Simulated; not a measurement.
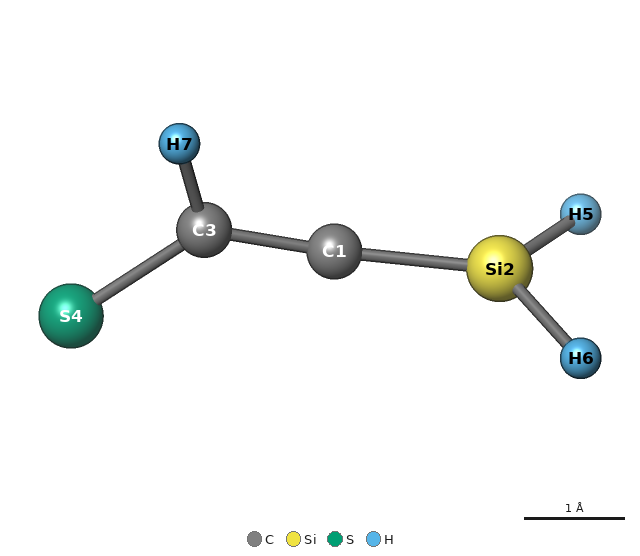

Orthographic view with a scale bar. State: charge −1, singlet. The computed structure is the end point of a PBE0-D4/def2-TZVPD optimisation. No frequency run is at hand to confirm it as a minimum.

Write Cartesian coordinates in Å in the frame of the picture: x to the right, y up, z towards the viewer, origin at the mean of the atomic positions.

```xyz
7
C2H3SSi
C   -0.16   0.03   0.02
Si   1.50  -0.14  -0.10
C   -1.46   0.25   0.18
S   -2.80  -0.62  -0.45
H    2.31   0.40  -1.22
H    2.31  -1.04   0.76
H   -1.71   1.11   0.81
```

Run time: the PBE0-D4/def2-TZVPD run behind this (7 atoms in its input) needed 56 s of wall time on 2 threads of Arm Neoverse V2. The host was shared, so the time is rough. The program was a development build.
